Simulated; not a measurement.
# Electrostatic potential of Ru(0001)-(2x2)-N, bridge site

A slab of Ru(0001)-(2x2)-N, bridge site between vacuum on both sides (LDA, 12 × 12 k-points in the plane). The curve is the electrostatic potential energy of an electron, averaged over planes parallel to the surface; zero is the Fermi level.

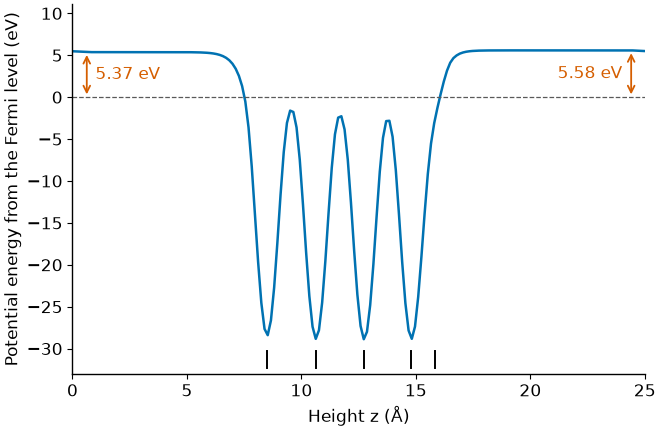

Away from the slab the potential is flat, and its height above the Fermi level is the work function: 5.58 eV on the upper face and 5.37 eV on the lower one. The difference of 0.21 eV is the step that the slab's dipole makes between its two sides. The ticks at the foot mark the five atomic layers, 7.3 Å from the first to the last. Near the atoms the curve depends on how their cores are smoothed; only its flat parts count here. With so few layers the work function can still change by about a tenth of an eV as the slab grows.

Unless a measurement is named, the values are calculated.

The run (SCF and DOS, LDA, Ru16N, 17 atoms, k-mesh 12×12×1, cutoff 420 eV) took 9.8 min on 4 threads of Arm Neoverse V1, shared host.
